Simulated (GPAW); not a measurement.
Consider GaN (wurtzite (GaN)1-x(InN)x, x = 0, P6_3mc).

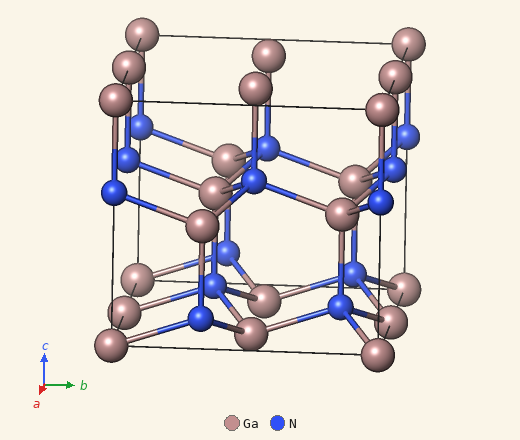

The structure (gallium pink, nitrogen blue). Some periodic images of atoms are drawn too.

```xyz
16
Lattice="6.3780 0.0000 0.0000 0.0000 5.5235 0.0000 0.0000 0.0000 5.1850" Properties=species:S:1:pos:R:3 pbc="T T T"
Ga    0.0000    5.5235    0.0024
N     0.0000    1.8410    0.6387
Ga    0.0000    1.8412    2.5948
N     0.0000    0.0002    3.2333
Ga    1.5945    2.7618    0.0023
N     1.5948    4.6027    0.6387
Ga    1.5945    4.6029    2.5947
N     1.5948    2.7619    3.2333
Ga    3.1890    0.0001    0.0023
N     3.1890    1.8410    0.6387
Ga    3.1890    1.8411    2.5947
N     3.1890    0.0002    3.2333
Ga    4.7835    2.7618    0.0023
N     4.7832    4.6027    0.6387
Ga    4.7835    4.6029    2.5947
N     4.7832    2.7619    3.2333
```

Absorber: atom 2, with 3 Ga at 1.95 Å and 1 Ga at 1.96 Å (tetrahedral). Method: GPAW, PBE, excited-electron core hole (neutral cell), 16-atom cell with 5.2 Å between holes, 4×4×4 k points, dipole transitions, Gaussian full width 0.9 eV up to 4 eV, rising linearly to 3.5 eV at 25 eV.

Predict the near-edge structure at the N K edge.

Main maxima up to 24 eV above the zero (height): 5.4 eV (3.25), 11.0 eV (0.86) and 22.1 eV (1.03). A K edge sees empty p states on the absorber. The total-energy difference is 406.57 eV. One term is added: -7.82 eV, since the hole is spin-paired here and a spin-polarised one costs that much less in the free atom (computed apart). The photon energy is then 398.75 eV. The functional leaves an error of a few eV in such absolute values.

The N K spectrum (energy from the bottom of the conduction band, which holds the excited electron; intensity scaled to a mean of 1 over the first 20 eV; polarised curves are means over the symmetry-equivalent atoms):

| E (eV) | isotropic | ε ⊥ c | ε ∥ c |
| --- | --- | --- | --- |
| -2.0 | 0.00 | 0.00 | 0.00 |
| -0.5 | 0.00 | 0.00 | 0.00 |
| 1.0 | 0.07 | 0.08 | 0.05 |
| 2.5 | 0.88 | 0.91 | 0.84 |
| 4.0 | 2.41 | 2.24 | 2.75 |
| 5.5 | 3.24 | 3.60 | 2.52 |
| 7.0 | 1.46 | 1.32 | 1.75 |
| 8.5 | 1.09 | 0.93 | 1.42 |
| 10.0 | 0.78 | 0.94 | 0.47 |
| 11.5 | 0.82 | 0.99 | 0.48 |
| 13.0 | 0.51 | 0.45 | 0.64 |
| 14.5 | 0.33 | 0.26 | 0.48 |
| 16.0 | 0.44 | 0.40 | 0.52 |
| 17.5 | 0.54 | 0.49 | 0.64 |
| 19.0 | 0.72 | 0.70 | 0.77 |
| 20.5 | 0.89 | 0.94 | 0.78 |
| 22.0 | 1.03 | 1.09 | 0.92 |
| 23.5 | 0.90 | 0.88 | 0.94 |

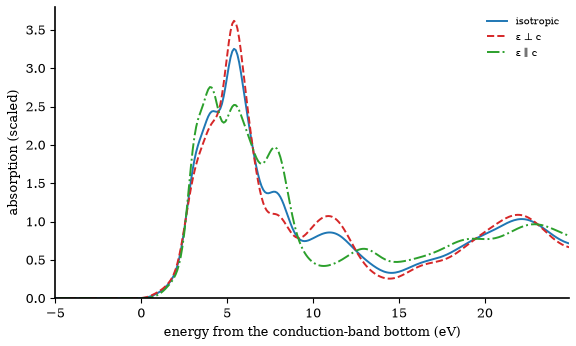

The N K edge.

The holes are only 5.2 Å apart, so the shape is probably not converged with cell size; no larger cell was run here. The mesh is coarse (0.30 Å⁻¹ between points), so small maxima may be mesh ripples.

Measured cost of the runs behind these results (GPAW, PBE, GaN, 16 atoms, cutoff 500 eV), all on 4 MPI ranks of Intel Xeon Platinum 8259CL at 2.50GHz (Skylake/Cascade Lake), shared host:

| run | k-mesh | spectrum's k-mesh | empty bands | core hole | wall time |
| --- | --- | --- | --- | --- | --- |
| SCF | 4×5×5 | – | – | – | 62 s |
| core-level spectrum | 3×3×3 | 4×4×4 | 95 | XCH | 96 s |

[Banner, clock and machine lines of the logs are left out without a mark of their own.]

[Logs are printed without paths, hosts, clocks, repeated set-up lines and the standing remarks that a program may print on its own settings, such as how far it seeks lower states.]

[Hosts, paths, dates, database ids (printed as entryN), source tags and the programs' standing remarks are cut or masked in the printed files.]

[Lists of maxima count a maximum above −3 eV only where it reaches 4 % of the highest in the window and stands out from its surroundings by 2 % of it (1.5 % where it reaches 55 %); shoulders and weaker maxima are passed over, and of the rest the first, up to two pre-edge ones and the few strongest are named.]
